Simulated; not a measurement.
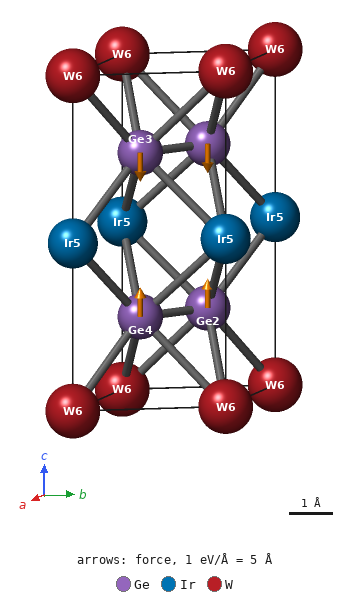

Starting geometry of solid Ge$_{4}$IrW (a generated structure, set up in P6/mmm) (coarse preliminary run) with the computed forces as orange arrows. The picture is a ball-and-stick view of the cell of the calculation, seen slightly off an axis.

These are results of DFT PBE, scalar-relativistic, plane waves, PAW, not measurements.

Input
```yaml
crystal:
  lattice:
    - [3.65406074, 0.0, 0.0]
    - [-1.82703037, 3.16450943, 0.0]
    - [0.0, 0.0, 7.94122156]
  atoms:
    - { symbol: Ge, position: [0.33333333, 0.66666667, 0.74444085] }
    - { symbol: Ge, position: [0.33333333, 0.66666667, 0.25555915] }
    - { symbol: Ge, position: [0.66666667, 0.33333333, 0.74444085] }
    - { symbol: Ge, position: [0.66666667, 0.33333333, 0.25555915] }
    - { symbol: Ir, position: [0.0, 0.0, 0.5] }
    - { symbol: W, position: [0.0, 0.0, 0.0] }
basis:
  ecutwfc: 420
kpoints:
  mp_grid: { grid: [6, 6, 2] }
hamiltonian:
  xc: pbe
scf:
  occupations: { method: gaussian, width: 0.1 }
  lower_state_search: "off"
output:
  forces: true
  stress: true
  eigenvalues: true
relax:
  adjacent_minimum: "off"
  f_tol: 0.04
  max_steps: 70
  cell: { stress_tol: 0.4 }
```

Launched with:
```bash
dft run input.yaml --threads 1 --pin off --max-ram 2560MiB --backend cpu --events-out ev --progress --plain --runs-dir out
```

### Is this structure relaxed? If not, where do the atoms go?

It isn't relaxed: the largest force vector, on Ge atoms, is 0.14 eV/Å. Measured relative to the changing cell, the final displacements run against the starting forces (cosine between the two patterns −1.00). After 16 accepted moves (18 points after the start) the energy has fallen by 1409 meV per atom. The largest force component goes from 0.14 to 0.014 eV/Å. The pressure goes from 36.45 to 0.05 GPa. At 2 points the geometry stayed and the basis and grid were re-selected for the new cell (energy shift of 94.9 meV per atom at most each time). The largest moves relative to the cell, 0.032 Å, are those of Ge1, Ge2, Ge3 and Ge4. Ge3 goes along +c. Ir and W stay in place. The volume changes by +8.5 %, with a = b 3.654 → 4.727 Å (+29.4 %), c 7.941 → 5.147 Å (−35.2 %). Near-neighbour distances that change, for instance: Ge1–Ge2 4.059 → 2.566 Å, Ir5–W6 3.971 → 2.573 Å, Ge1–Ge2 (another image) 3.882 → 2.581 Å, Ge1–Ge3 2.110 → 2.729 Å. New near contacts form: Ir5–W6 (3.97 → 2.57 Å). The space group stays P6/mmm (No. 191).

Limits of the set-up: the k-point mesh may be coarse for a cell with partly filled bands.

Cost: the PBE cell relaxation behind this (6 atoms in its input) took 1.9 min of wall time on one thread of Intel Xeon at 2.7 GHz, with a peak memory of 0.45 GiB. The host was shared, so the time is rough. The program was a development build.
